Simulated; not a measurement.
# Transmission over the surface Brillouin zone: Ag(111) with the stacking steps - -

Electrons pass Ag(111) with the stacking steps - - along the stacking direction (PBE). Each point is one wave vector in the plane, which is kept on the way through; one spin is counted, at the Fermi level. The mesh has 18 × 18 points. The atoms stand where they were built, without relaxation.

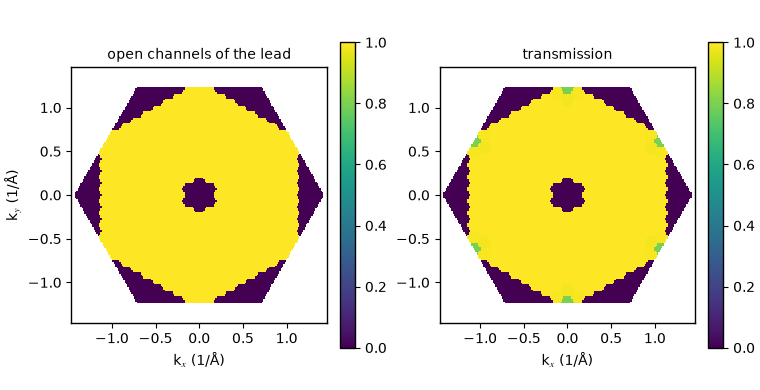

Averaged over the zone the lead offers 0.81 channels a cell and 0.80 passes, 100 %. Over 19 % of the zone the lead has no channel at this energy, so nothing can pass there.

Unless a measurement is named, the values are calculated.

Cost of the run (SCF and transmission, PBE, Ag, 16 atoms, k-mesh 10×10×1, cutoff 420 eV): 40 s of wall time on 4 threads of Arm Neoverse V2, shared host.
